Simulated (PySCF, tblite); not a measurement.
# Ge₃H₅O₃+, a cluster model of a defect (germania 3-ring): infrared bands, NMR shifts, spin-spin couplings and electronic excitations

Aim: the infrared bands, NMR shifts, spin-spin couplings and electronic excitations of `[O]1[GeH][O][GeH2][O][GeH2]1`. It is drawn as: dangling bond, charged.

Programs: tblite 0.8.0 and PySCF 2.14.0. All values are calculated, for the isolated system unless a continuum is named. Atoms count from 0, parts from 1.

### Step 1. Starting point

11 atoms, charge 1, multiplicity 1; geometry: distance geometry start.

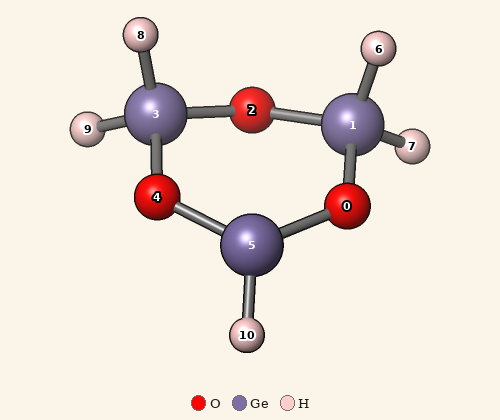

The starting geometry (oxygen red, germanium purple, hydrogen pink), atoms numbered.

### Step 2. Relaxing the cluster with GFN2-xTB

The job: settings as JSON, then the geometry in Å.

```
{"job": {"kind": "relax", "xc": "GFN2-xTB", "basis": "xTB"}, "charge": 1, "multiplicity": 1}
O      1.576390    -1.250989     0.115676
Ge     1.508566     0.583552     0.457790
O     -0.190117     1.229636     0.069229
Ge    -1.773570     0.343976     0.421503
O     -1.592330    -1.475916     0.055081
Ge     0.068299    -2.312742    -0.120727
H      1.810815     0.809573     1.910249
H      2.526899     1.303862    -0.384273
H     -2.155606     0.510069     1.899464
H     -2.886244     0.918540    -0.452984
H      0.144088    -3.364679    -1.209060
```

With the program's defaults for keys left out, this is: GFN2-xTB geometry optimisation, gas phase.

The run is started by

```
$ OMP_NUM_THREADS=1 python cluster_run.py task.json out
```

This one command runs all jobs of the session in turn.

What it wrote:

```text
step      E/eV     max force
  0    -548.62263    2.636
  1    -548.96016    2.181
  2    -549.32804    3.221
  3    -549.48326    0.873
  4    -549.54885    0.759
  5    -549.67847    0.667
  6    -549.70104    0.492
  7    -549.77332    0.337
  8    -549.78212    0.301
  9    -549.82020    0.352
 10    -549.82620    0.228
 11    -549.83176    0.167
 12    -549.83522    0.203
 13    -549.84093    0.221
 14    -549.84423    0.184
 15    -549.84730    0.164
 16    -549.85038    0.151
 17    -549.85350    0.183
 18    -549.85618    0.186
 19    -549.85878    0.154
 20    -549.86171    0.165
 21    -549.86582    0.224
 22    -549.87147    0.322
 23    -549.87765    0.341
 24    -549.88371    0.251
 25    -549.88911    0.169
 26    -549.89388    0.207
 27    -549.90026    0.277
 28    -549.90768    0.298
 29    -549.91368    0.176
 30    -549.91566    0.097
 31    -549.91612    0.061
 32    -549.91648    0.050
 33    -549.91691    0.068
 34    -549.91748    0.079
 35    -549.91800    0.054
 36    -549.91820    0.029
 37    -549.91829    0.020
 38    -549.91834    0.022
 39    -549.91844    0.030
 40    -549.91858    0.033
 41    -549.91873    0.032
 42    -549.91883    0.029
 43    -549.91887    0.020
 44    -549.91890    0.014
 45    -549.91894    0.018
 46    -549.91899    0.019
 47    -549.91905    0.022
 48    -549.91911    0.024
 49    -549.91918    0.020
 50    -549.91924    0.018
 51    -549.91928    0.016
 52    -549.91931    0.015
 53    -549.91935    0.017
 54    -549.91939    0.017
 55    -549.91944    0.013
 56    -549.91948    0.012
 57    -549.91950    0.012
 58    -549.91951    0.010
 59    -549.91952    0.008
 60    -549.91953    0.005
```

Along the way:

| step | energy from step 0 (eV) | largest force (eV/Å) |
| --- | --- | --- |
| 0 | 0.0000 | 2.6358 |
| 2 | -0.7054 | 3.2207 |
| 4 | -0.9262 | 0.7599 |
| 6 | -1.0784 | 0.4924 |
| 8 | -1.1595 | 0.3014 |
| 10 | -1.2036 | 0.2271 |
| 12 | -1.2126 | 0.2025 |
| 14 | -1.2216 | 0.1841 |
| 16 | -1.2278 | 0.1510 |
| 18 | -1.2336 | 0.1860 |
| 20 | -1.2391 | 0.1648 |
| 22 | -1.2488 | 0.3216 |
| 24 | -1.2611 | 0.2513 |
| 26 | -1.2713 | 0.2074 |
| 28 | -1.2851 | 0.2979 |
| 30 | -1.2930 | 0.0966 |
| 32 | -1.2939 | 0.0502 |
| 34 | -1.2948 | 0.0791 |
| 36 | -1.2956 | 0.0289 |
| 38 | -1.2957 | 0.0224 |
| 40 | -1.2960 | 0.0332 |
| 42 | -1.2962 | 0.0291 |
| 44 | -1.2963 | 0.0142 |
| 46 | -1.2964 | 0.0187 |
| 48 | -1.2965 | 0.0243 |
| 50 | -1.2966 | 0.0179 |
| 52 | -1.2967 | 0.0149 |
| 54 | -1.2968 | 0.0168 |
| 56 | -1.2969 | 0.0124 |
| 58 | -1.2969 | 0.0105 |
| 60 | -1.2969 | 0.0052 |

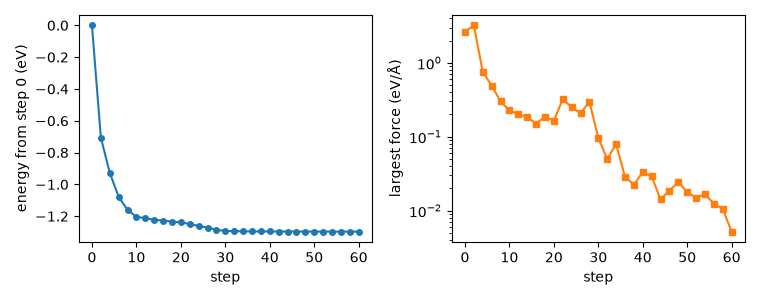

Energy and force, step by step.

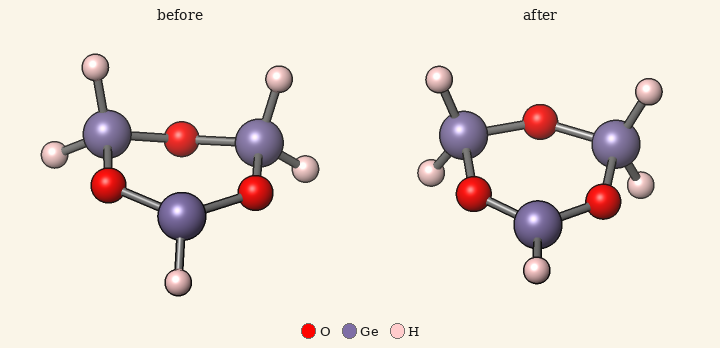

The geometry before (left) and after (right).

Close pairs (by a distance rule), those that changed most:

| bond | before (Å) | after (Å) | change (Å) |
| --- | --- | --- | --- |
| O4–Ge5 | 1.868 | 1.656 | -0.212 |
| O0–Ge5 | 1.859 | 1.656 | -0.204 |
| Ge1–O2 | 1.858 | 1.747 | -0.111 |
| O2–Ge3 | 1.848 | 1.748 | -0.100 |
| Ge3–O4 | 1.865 | 1.914 | +0.048 |
| O0–Ge1 | 1.867 | 1.915 | +0.048 |
| Ge3–H8 | 1.536 | 1.502 | -0.033 |
| Ge3–H9 | 1.527 | 1.502 | -0.025 |

### Step 3. Infrared spectrum: GFN2-xTB

The job: settings as JSON, then the geometry in Å.

```
{"job": {"kind": "ir", "xc": "GFN2-xTB", "basis": "xTB"}, "charge": 1, "multiplicity": 1}
O      1.473013    -0.906320    -0.284741
Ge     1.582987     0.927065     0.257358
O     -0.101959     1.364990     0.405843
Ge    -1.704097     0.690426     0.222481
O     -1.321498    -1.106286    -0.313783
Ge     0.138921    -1.850850    -0.549066
H      2.198800     0.819339     1.623450
H      2.169906     1.585560    -0.958799
H     -2.326555     0.493624     1.575272
H     -2.352810     1.260142    -1.006845
H      0.243292    -3.277692    -0.971171
```

Level: GFN2-xTB harmonic vibrations, gas phase.

What it wrote:

```text
mode    cm-1     km/mol
  1      81.3      7.21
  2     109.3      0.00
  3     157.0     47.37
  4     160.5     10.49
  5     175.7      7.52
  6     232.4     24.44
  7     254.3      5.50
  8     326.0      2.84
  9     357.7    106.76
 10     396.4    116.05
 11     475.8      1.25
 12     488.1      0.00
 13     511.7     14.70
 14     520.2    163.92
 15     521.6      1.36
 16     550.4    112.83
 17     619.2    289.68
 18     653.7    388.43
 19     708.5     60.16
 20     711.6    165.81
 21     747.3    120.96
 22     766.3    155.54
 23    1921.2     24.97
 24    1923.0      9.47
 25    1981.1     34.25
 26    1985.0      5.13
 27    1992.7    528.60
```

The strongest bands and the atoms that carry them:

| cm⁻¹ | km/mol | atoms |
| --- | --- | --- |
| 520 | 163.9 | H8 25 %, H9 25 %, H7 18 %, H6 18 % |
| 619 | 289.7 | H6 21 %, H7 21 %, H8 21 %, H9 21 % |
| 654 | 388.4 | O2 28 %, H8 16 %, H9 16 %, H6 16 % |
| 712 | 165.8 | O0 19 %, O4 17 %, H7 13 %, H6 13 % |
| 766 | 155.5 | O2 27 %, O0 15 %, O4 15 % |
| 1993 | 528.6 | H8 30 %, H9 29 %, H6 20 %, H7 20 % |

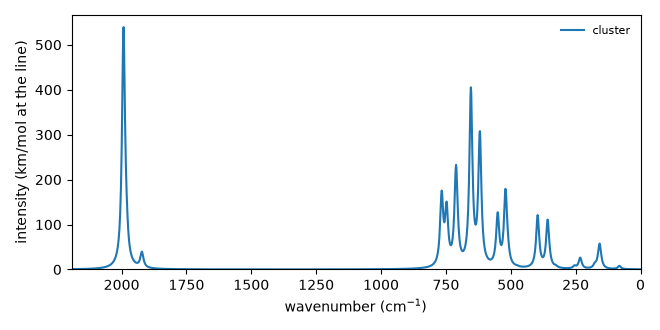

Infrared spectrum, unscaled, lines 14 cm⁻¹ wide.

### Step 4. Nuclear shieldings: PBE0/pcSseg-1

Same as in step 3 but for these lines:

```diff
@@ -1,2 +1,2 @@
-{"job": {"kind": "ir", "xc": "GFN2-xTB", "basis": "xTB"}, "charge": 1, "multiplicity": 1}
+{"job": {"kind": "nmr", "xc": "PBE0", "basis": "pcSseg-1"}, "charge": 1, "multiplicity": 1}
 O      1.473013    -0.906320    -0.284741
```

With the program's defaults for keys left out, this is: GIAO PBE0/pcSseg-1 NMR shielding, non-relativistic, gas phase.

What it wrote:

```text
coarse grid: 50152 points
cycle   1  E = -6457.3675597755  dE = -7.843e-01  |g| = 2.023e+00  |ddm| = 3.723e+00
cycle   2  E = -6456.4062569213  dE =  9.613e-01  |g| = 3.002e+00  |ddm| = 2.718e+00
cycle   3  E = -6457.7792531519  dE = -1.373e+00  |g| = 4.834e-01  |ddm| = 2.027e+00
cycle   4  E = -6457.8198135633  dE = -4.056e-02  |g| = 1.181e-01  |ddm| = 3.454e-01
cycle   5  E = -6457.8209205872  dE = -1.107e-03  |g| = 2.621e-02  |ddm| = 5.798e-02
cycle   6  E = -6457.8210110717  dE = -9.048e-05  |g| = 1.439e-02  |ddm| = 2.468e-02
cycle   7  E = -6457.8210465199  dE = -3.545e-05  |g| = 1.912e-03  |ddm| = 8.722e-03
cycle   8  E = -6457.8210472586  dE = -7.387e-07  |g| = 3.465e-04  |ddm| = 1.882e-03
final grid: 99600 points
cycle   9  E = -6457.8210714447  dE =  1.933e-08  |g| = 6.511e-04  |ddm| = 9.767e-04
cycle  10  E = -6457.8210712073  dE =  2.374e-07  |g| = 1.322e-03  |ddm| = 1.139e-03
cycle  11  E = -6457.8210715180  dE = -3.107e-07  |g| = 1.183e-04  |ddm| = 7.596e-04
cycle  12  E = -6457.8210715202  dE = -2.166e-09  |g| = 2.200e-05  |ddm| = 8.061e-05
cycle  13  E = -6457.8210715202  dE = -7.094e-11  |g| = 7.033e-06  |ddm| = 1.568e-05
converged SCF energy = -6457.8210715202

GIAO shielding tensors (ppm)
atom      isotropic    diamagn.    paramagn.     s11        s22        s33       span
  0 O      125.828     407.796    -281.968      0.004    181.074    196.407    196.403
  1 Ge    1309.938    2756.234   -1446.296   1198.630   1270.187   1460.996    262.366
  2 O      249.005     410.799    -161.794    145.764    208.792    392.459    246.695
  3 Ge    1310.191    2756.233   -1446.043   1198.728   1270.275   1461.568    262.840
  4 O      125.907     407.819    -281.913      0.321    181.101    196.299    195.978
  5 Ge    1178.354    2760.320   -1581.966   1103.289   1161.769   1270.004    166.715
  6 H       25.008      27.027      -2.019     18.853     19.220     36.950     18.097
  7 H       25.007      27.026      -2.019     18.855     19.216     36.949     18.094
  8 H       25.013      27.033      -2.020     18.855     19.224     36.959     18.104
  9 H       25.011      27.031      -2.020     18.859     19.218     36.955     18.096
 10 H       23.999      25.468      -1.469     16.968     17.308     37.723     20.755
```

Run time: 69 s. Hardware: 1 thread of Arm Neoverse N1, shared host; peak memory 0.89 GiB.

Shifts follow as δ = σ(reference) − σ, with reference shieldings (ppm) from runs at the same level and on the same kind of geometry: ¹H TMS 31.72, ¹⁷O H2O 336.1, ⁷³Ge GeMe4 1331. The references are single molecules in the gas phase, so shifts against H2O, NH3, PH3, H3PO4 or CFCl3 are not on the usual liquid scales and can be off by tens of ppm. Atoms listed in one row are averaged.

| atoms | environment | σ (ppm) | δ (ppm) |
| --- | --- | --- | --- |
| H10 | hydrogen on a germanium bonded to 2 O | 24.00 | 7.72 |
| H6, H7, H8, H9 | hydrogen on a germanium bonded to 2 O | 25.01 | 6.71 |
| O0, O4 | oxygen bonded to 2 Ge | 125.9 | 210.2 |
| O2 | oxygen bonded to 2 Ge | 249.0 | 87.1 |
| Ge5 | germanium bonded to 2 O, H | 1178 | 153 |
| Ge1, Ge3 | germanium bonded to 2 O, 2 H | 1310 | 21 |

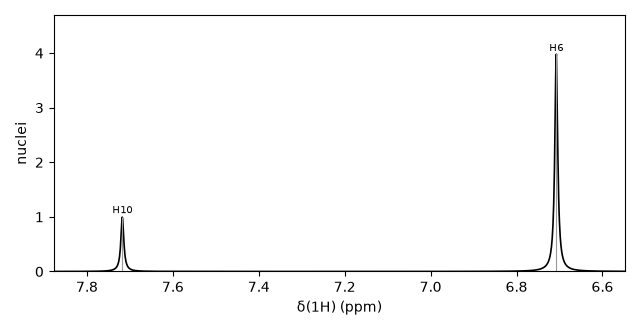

¹H lines at the computed shifts, without couplings. Lines are broadened to a width of 0.01 ppm (Lorentzian).

The run also stored atomic charges by several schemes (e):

| atoms | Mulliken | IAO | Hirshfeld | ESP fit |
| --- | --- | --- | --- | --- |
| O0, O4 | -0.85 | -0.77 | -0.31 | -0.68 |
| Ge1, Ge3 | 0.97 | 1.09 | 0.58 | 0.86 |
| O2 | -0.92 | -0.82 | -0.34 | -0.60 |
| Ge5 | 1.25 | 1.36 | 0.76 | 1.28 |

ESP fit charges:

| atom | value (e) |
| --- | --- |
| O0 | -0.68 |
| Ge1 | 0.86 |
| O2 | -0.60 |
| Ge3 | 0.86 |
| O4 | -0.68 |
| Ge5 | 1.28 |
| H6 | -0.01 |
| H7 | -0.01 |
| H8 | -0.01 |
| H9 | -0.01 |
| H10 | 0.00 |

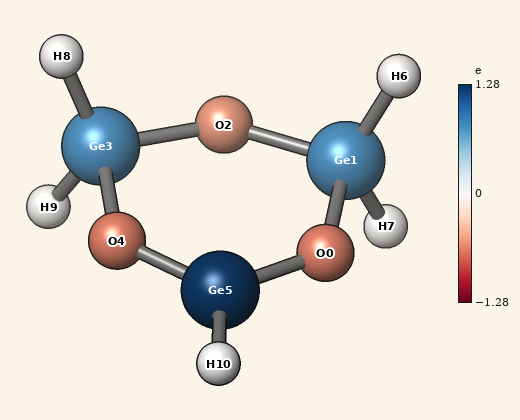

ESP fit charges, as colours on the atoms.

Mayer bond orders: O0–Ge1 0.54, Ge1–O2 0.80, O2–Ge3 0.80, Ge3–O4 0.54, O4–Ge5 1.17, Ge5–O0 1.17.

Ring of atoms O0, Ge1, O2, Ge3, O4, Ge5: NICS(0) -1.1, NICS(1) 0.2, NICS(1)zz 6.8 ppm (means of both faces).

Orbitals, density, ELF and potential are computed afterwards from the orbital file.

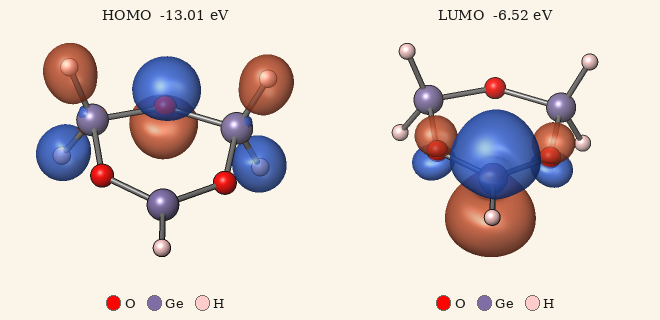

PBE0/pcSseg-1 orbitals near the gap, drawn at the value that encloses 70 % of each; the two colours are the two signs.

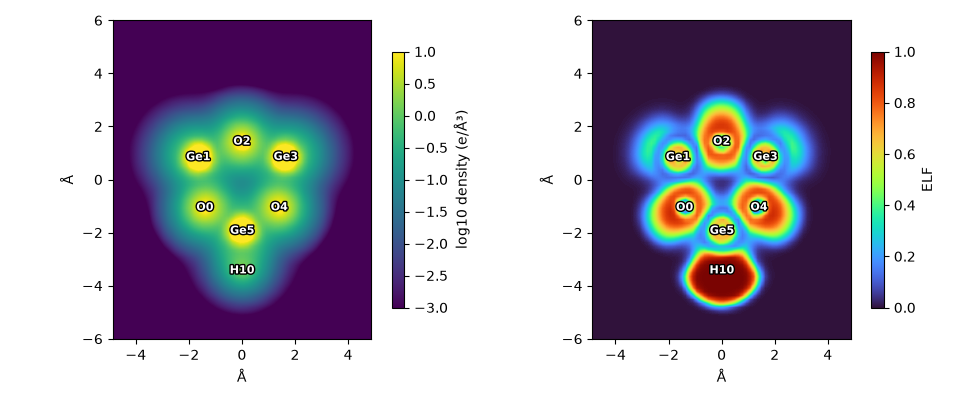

Density (left) and ELF (right) in a plane through or near 7 of the atoms.

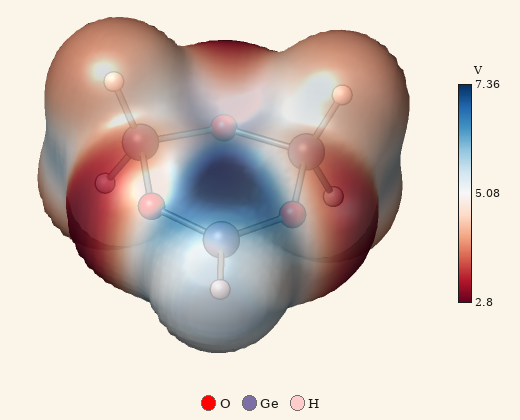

The potential that a unit positive charge feels on the 0.002 e/bohr³ surface, from 2.80 V near O2 to 7.36 V near Ge5.

### Step 5. Spin-spin couplings: B3LYP/pcSseg-1+pcJ-1

Same as in step 4 but for these lines:

```diff
@@ -1,2 +1,2 @@
-{"job": {"kind": "nmr", "xc": "PBE0", "basis": "pcSseg-1"}, "charge": 1, "multiplicity": 1}
+{"job": {"kind": "j", "xc": "B3LYP", "basis": "pcJ-1"}, "charge": 1, "multiplicity": 1}
 O      1.473013    -0.906320    -0.284741
```

Method: B3LYP/pcJ-1 Ge:pcSseg-1 indirect spin-spin coupling, non-relativistic, gas phase.

What it wrote:

```text
coarse grid: 50152 points
cycle   1  E = -6458.4914101261  dE = -7.041e-01  |g| = 2.201e+00  |ddm| = 3.608e+00
cycle   2  E = -6456.9545520973  dE =  1.537e+00  |g| = 3.574e+00  |ddm| = 3.200e+00
cycle   3  E = -6458.9577752773  dE = -2.003e+00  |g| = 6.250e-01  |ddm| = 2.535e+00
cycle   4  E = -6459.0252620933  dE = -6.749e-02  |g| = 1.470e-01  |ddm| = 4.509e-01
cycle   5  E = -6459.0269606323  dE = -1.699e-03  |g| = 2.076e-02  |ddm| = 6.985e-02
cycle   6  E = -6459.0270226053  dE = -6.197e-05  |g| = 1.439e-02  |ddm| = 2.706e-02
cycle   7  E = -6459.0270544194  dE = -3.181e-05  |g| = 4.781e-03  |ddm| = 1.008e-02
cycle   8  E = -6459.0270585211  dE = -4.102e-06  |g| = 7.824e-04  |ddm| = 3.428e-03
final grid: 99600 points
cycle   9  E = -6459.0270423614  dE =  1.456e-07  |g| = 1.378e-03  |ddm| = 1.651e-03
cycle  10  E = -6459.0270412240  dE =  1.137e-06  |g| = 2.918e-03  |ddm| = 2.405e-03
cycle  11  E = -6459.0270426352  dE = -1.411e-06  |g| = 3.769e-04  |ddm| = 1.679e-03
cycle  12  E = -6459.0270426551  dE = -1.992e-08  |g| = 5.268e-05  |ddm| = 2.293e-04
cycle  13  E = -6459.0270426556  dE = -4.538e-10  |g| = 1.345e-05  |ddm| = 3.391e-05
converged SCF energy = -6459.0270426556

Indirect spin-spin couplings (Hz)
  i      j    bonds     total        FC       PSO       DSO        SD
  0 O    2 O    2      0.626     0.426    -0.352     0.016     0.536
  0 O    4 O    2     -7.702    -1.496    -6.682    -0.039     0.515
  0 O    6 H    2    -13.058   -13.201     0.075     0.019     0.049
  0 O    7 H    2    -13.050   -13.193     0.075     0.019     0.049
  0 O    8 H    4      0.252     0.067    -0.038     0.199     0.023
  0 O    9 H    4      0.252     0.067    -0.037     0.199     0.023
  0 O   10 H    2    -22.301   -23.283     0.306     0.632     0.044
  2 O    4 O    2      0.620     0.423    -0.353     0.016     0.535
  2 O    6 H    2    -14.029   -14.470     0.127     0.247     0.067
  2 O    7 H    2    -14.027   -14.468     0.127     0.247     0.067
  2 O    8 H    2    -14.024   -14.464     0.126     0.247     0.067
  2 O    9 H    2    -14.032   -14.472     0.127     0.246     0.067
  2 O   10 H    4     -0.195    -0.457    -0.147     0.398     0.011
  4 O    6 H    4      0.252     0.067    -0.038     0.199     0.023
  4 O    7 H    4      0.252     0.068    -0.037     0.199     0.023
  4 O    8 H    2    -13.066   -13.209     0.075     0.019     0.049
  4 O    9 H    2    -13.041   -13.185     0.075     0.020     0.049
  4 O   10 H    2    -22.376   -23.355     0.307     0.629     0.043
  6 H    7 H    2     79.638    85.225     1.801    -7.388         -
  6 H    8 H    4     -1.010    -0.747     0.210    -0.473         -
  6 H   10 H    4      0.304     1.683     0.764    -2.142         -
  7 H    9 H    4     -1.008    -0.748     0.208    -0.468         -
  7 H   10 H    4      0.307     1.687     0.765    -2.146         -
  8 H    9 H    2     79.559    85.152     1.803    -7.396         -
  8 H   10 H    4      0.303     1.679     0.763    -2.140         -
  9 H   10 H    4      0.301     1.680     0.764    -2.143         -
```

Wall time 2.7 min (1 thread of Arm Neoverse N1, shared host); peak memory 1.1 GiB.

A choice of the couplings up to four bonds, sorted by the number of bonds, with means over like pairs; isotopes 1H, 17O:

| pair | bonds | J (Hz) | Fermi contact (Hz) |
| --- | --- | --- | --- |
| H6–H7 | 2 | 79.6 | 85.2 |
| O0–H10 | 2 | -22.3 | -23.3 |
| O2–H6 | 2 | -14.0 | -14.5 |
| O0–H6 | 2 | -13.1 | -13.2 |
| O0–O4 | 2 | -7.7 | -1.5 |

The spin-dipole term was solved for some atoms only; pairs without it lack that part.

The response was solved for the nuclei of H, O alone, so couplings that need other nuclei can be missing.

Quadrupole couplings from the field gradients of the same density:

| atom | isotope | eQq/h (MHz) | η |
| --- | --- | --- | --- |
| Ge5 | 73Ge | -161.6 | 0.41 |
| Ge3 | 73Ge | 129.8 | 0.97 |
| Ge1 | 73Ge | 129.8 | 0.98 |
| O2 | 17O | -8.425 | 0.52 |
| O0 | 17O | -6.677 | 0.23 |
| O4 | 17O | -6.674 | 0.23 |

### Step 6. Ultraviolet spectrum: B3LYP/def2-SVP

Same as in step 5 but for these lines:

```diff
@@ -1,2 +1,2 @@
-{"job": {"kind": "j", "xc": "B3LYP", "basis": "pcJ-1"}, "charge": 1, "multiplicity": 1}
+{"job": {"kind": "uv", "xc": "B3LYP", "basis": "def2-SVP", "nstates": 6, "ntriplets": 2, "ip": false}, "charge": 1, "multiplicity": 1}
 O      1.473013    -0.906320    -0.284741
```

Level: TDDFT B3LYP/def2-SVP, vertical, gas phase, core orbitals frozen in the response.

What it wrote:

```text
coarse grid: 50152 points
cycle   1  E = -6458.2718859840  dE = -5.346e-01  |g| = 1.564e+00  |ddm| = 3.776e+00
cycle   2  E = -6456.9191060391  dE =  1.353e+00  |g| = 3.012e+00  |ddm| = 3.547e+00
cycle   3  E = -6458.6793796204  dE = -1.760e+00  |g| = 2.868e-01  |ddm| = 2.717e+00
cycle   4  E = -6458.6944898272  dE = -1.511e-02  |g| = 1.001e-01  |ddm| = 3.430e-01
cycle   5  E = -6458.6955503281  dE = -1.061e-03  |g| = 1.658e-02  |ddm| = 5.267e-02
cycle   6  E = -6458.6956116301  dE = -6.130e-05  |g| = 8.775e-03  |ddm| = 2.119e-02
cycle   7  E = -6458.6956261095  dE = -1.448e-05  |g| = 2.274e-03  |ddm| = 8.216e-03
cycle   8  E = -6458.6956270388  dE = -9.293e-07  |g| = 4.913e-04  |ddm| = 1.745e-03
final grid: 99600 points
cycle   9  E = -6458.6956101167  dE =  1.793e-07  |g| = 1.130e-03  |ddm| = 1.392e-03
cycle  10  E = -6458.6956088653  dE =  1.251e-06  |g| = 2.750e-03  |ddm| = 2.719e-03
cycle  11  E = -6458.6956103692  dE = -1.504e-06  |g| = 1.007e-04  |ddm| = 1.935e-03
cycle  12  E = -6458.6956103710  dE = -1.847e-09  |g| = 2.523e-05  |ddm| = 8.424e-05
cycle  13  E = -6458.6956103711  dE = -1.201e-10  |g| = 3.979e-06  |ddm| = 1.791e-05
converged SCF energy = -6458.6956103711

Static polarisability (au): isotropic 72.304, principal 60.443 77.501 78.967

Singlet excitations
state   eV       nm        f      main configurations
  1   5.2052    238.2   0.00656   H->L 1.00
  2   5.6288    220.3   0.00019   H-1->L 0.98
  3   5.7719    214.8   0.00000   H-3->L 0.99
  4   5.9146    209.6   0.00128   H->L+1 0.99
  5   6.0727    204.2   0.02839   H-2->L 0.86, H-3->L+1 0.11
  6   6.4645    191.8   0.00000   H-2->L+1 0.96

Triplet excitations (Tamm-Dancoff, eV): 5.1180 5.1509
```

It took 41 s on 1 thread of Arm Neoverse N1, shared host; peak memory 0.81 GiB.

Frontier orbitals and where they lie:

| orbital | eV | atoms |
| --- | --- | --- |
| HOMO−3 | -13.89 | O0 43 %, O4 43 %, O2 4 % |
| HOMO−2 | -13.53 | O4 30 %, O0 30 %, Ge3 7 % |
| HOMO−1 | -13.41 | O2 60 %, O0 14 %, O4 14 % |
| HOMO | -12.68 | O2 55 %, Ge1 9 %, Ge3 9 % |
| LUMO | -6.71 | Ge5 77 %, O0 10 %, O4 10 % |
| LUMO+1 | -5.90 | Ge5 45 %, H10 18 %, Ge1 10 % |
| LUMO+2 | -4.69 | Ge3 31 %, Ge1 31 %, Ge5 25 % |

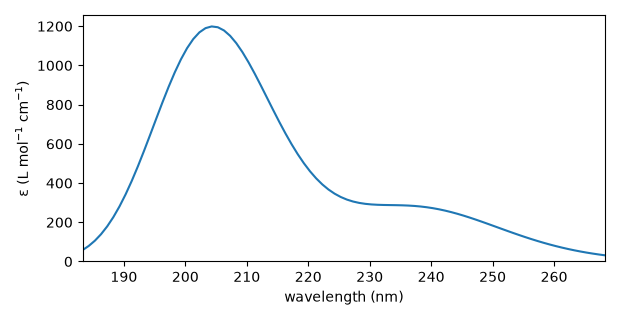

Absorption spectrum: each of the 6 states is a Gaussian band of 0.4 eV half-width at 1/e. Beyond the last state computed it falls off for lack of states.

Further results of this job:

| property | computed |
| --- | --- |
| polarisability (Å³) | 10.71 |
| HOMO–LUMO gap (eV) | 5.97 |
| −ε(HOMO) (eV) | 12.68 |

(Continued in part 2 of 2.)
